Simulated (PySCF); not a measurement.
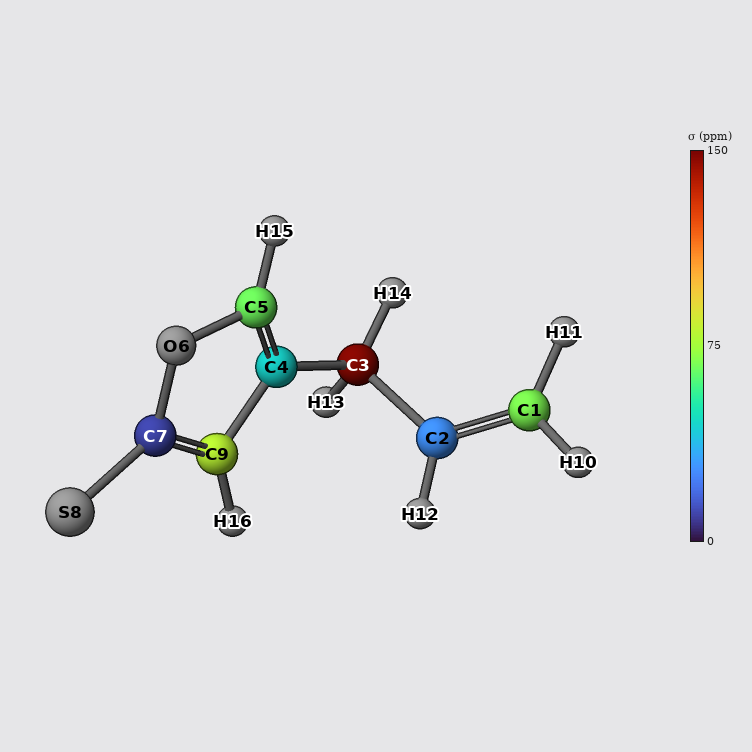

Atoms are coloured by their isotropic NMR shieldings (C only, the others grey). The species has charge −1 and is a spin singlet. Geometry: a frame of a GFN2-xTB molecular-dynamics simulation, not a minimum. Level of theory: GIAO PBE0/pcSseg-1 NMR shielding, non-relativistic, gas phase (PySCF 2.14.0).

List the isotropic NMR shieldings of the C atoms.

```json
{"atom": "C1", "σ (ppm)": "69.1"}
{"atom": "C2", "σ (ppm)": "28.4"}
{"atom": "C3", "σ (ppm)": "146.7"}
{"atom": "C4", "σ (ppm)": "45.1"}
{"atom": "C5", "σ (ppm)": "66.6"}
{"atom": "C7", "σ (ppm)": "11.4"}
{"atom": "C9", "σ (ppm)": "80.5"}
```

The PBE0/pcSseg-1 NMR shielding run behind this (16 atoms in its input) took 82 s on one thread (processor not recorded).
